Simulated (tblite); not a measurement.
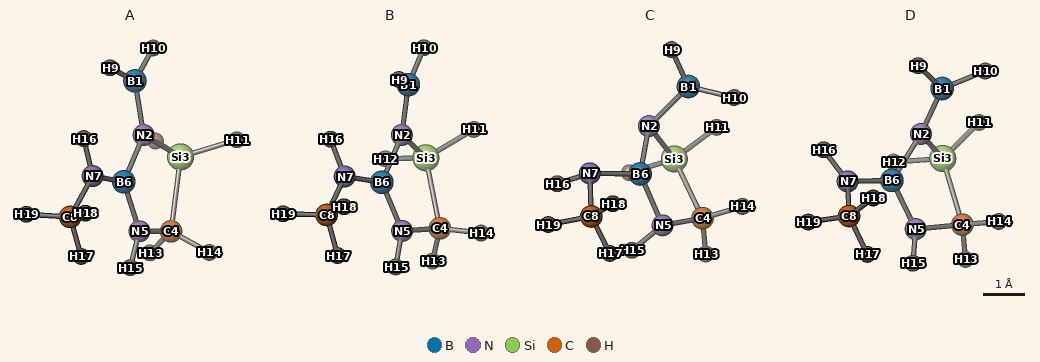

4 geometries from one relaxation of C2H11B2N3Si, in shuffled order. A ball-and-stick model, seen from a free direction.

The calculation used GFN2-xTB geometry optimisation, gas phase (tblite). 

Put them in the order of the run, from the start to the converged end.

Answer. C, D, B, A. They are steps 0, 19, 44, 125, at +3.005 eV, +0.865 eV, +0.142 eV relative to the last. The largest move after the best rigid fit is that of H10, 2.21 Å. Largest moves by element: H 2.21 Å, B 0.86 Å, Si 0.67 Å, N 0.60 Å, C 0.58 Å. Among the contacts that change: B6–N7 1.542 → 1.401 Å, B1–N2 1.493 → 1.398 Å, N5–B6 1.478 → 1.405 Å, N7–H16 1.071 → 1.007 Å. Among the angles between lasting bonds that change: B6–N7–C8 111.4° → 129.2°, B6–N5–H15 110.2° → 125.4°, B1–N2–B6 112.9° → 126.4°. Among other motions, torsion angles change about Si3–C4 by about 40°. After 125 geometry steps the energy has fallen by 3.005 eV. Cost: 0.77 s on 1 thread of Intel(R) Xeon(R) 6975P-C (shared host).
